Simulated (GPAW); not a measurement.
# The band structure of ZrS₂

A single layer of ZrS₂ with a hexagonal cell, 2.9 Å from its lowest to its highest nuclei, a = 3.596 Å in the plane. The plot shows bands computed with LDA in GPAW (a plane-wave cutoff of 450 eV). Dots are the computed points. Zero is the top of the valence band.

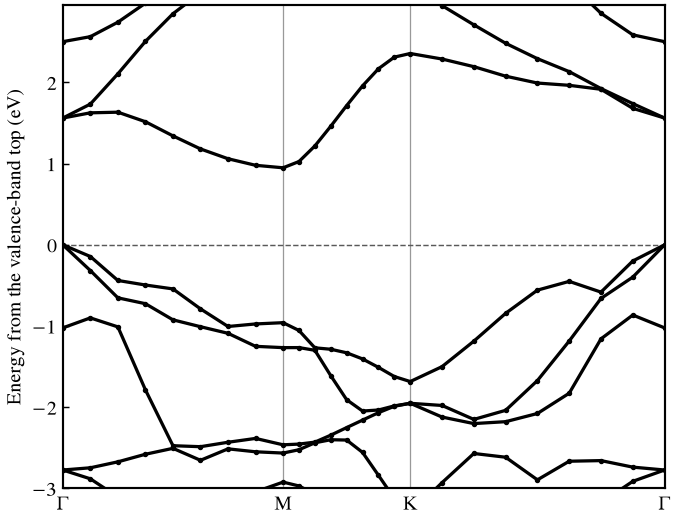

## Read from the plot

1. Where on the path is the highest filled state?
2. Where does the lowest empty state lie?
3. Is the gap on this path direct, and how large is it?

## Answers

1. At Γ.
2. At M.
3. Indirect, 0.95 eV; the smallest vertical gap is 1.56 eV.

LDA as a rule gives too small a gap, so the measured one is probably larger.

Measured cost of this study's runs, whether or not they are used above (GPAW, LDA, ZrS2, 3 atoms, cutoff 450 eV), all on 16 MPI ranks of Arm Neoverse V2, shared host:

| run | k-mesh | wall time |
| --- | --- | --- |
| SCF | 12×12×1 | 5.8 s |
| bands | – | 6.7 s |

Each time is that of one step. Some steps read the files of earlier runs, which need not all be listed here.
